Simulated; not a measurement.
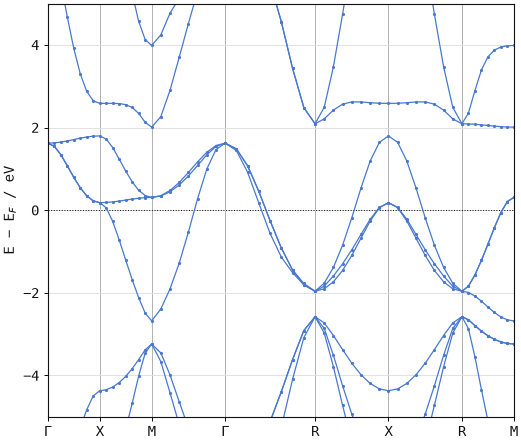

Band structure. Energies are counted from the Fermi level. The path runs straight from each named point to the next.

**Which of these calculations gave it?**
A. CoCu2Se4O, space group I-42m (No. 121), 8 atoms in the cell; PBE, no spin polarisation
B. NaNbH3, space group Pm-3m, 5 atoms in the cell, a structure borrowed from another compound; LDA+U
C. TiMn2O4, space group Fd-3m, 14 atoms in the cell; PBE+U

B. A metal: 3 bands cross the Fermi level along this path. Bands cross the Fermi level on X–M, M–Γ, Γ–R, R–X, X–R and R–M, and not on Γ–X. At M the nearest levels lie 2.68 eV below and 0.31 eV above the Fermi level. A simple cubic lattice: the path Γ–X–M–Γ–R–X–R–M runs through the special points of its Brillouin zone.

Computed with an electronic-structure code: DFT with LDA, PAW plane waves, U = 3.91 eV, J = 0.69 eV on Nb d, no spin polarisation, 10×10×10 k mesh.

The structure was built from a prototype or by substitution, so it need not be a known phase. The cell is at 28 GPa in this functional.

Cost: 3 timed runs behind this (inputs of 5 to 14 atoms) took 41 s to 3.2 min of wall time each, on 1 to 2 threads (processor not recorded). The program was a development build.
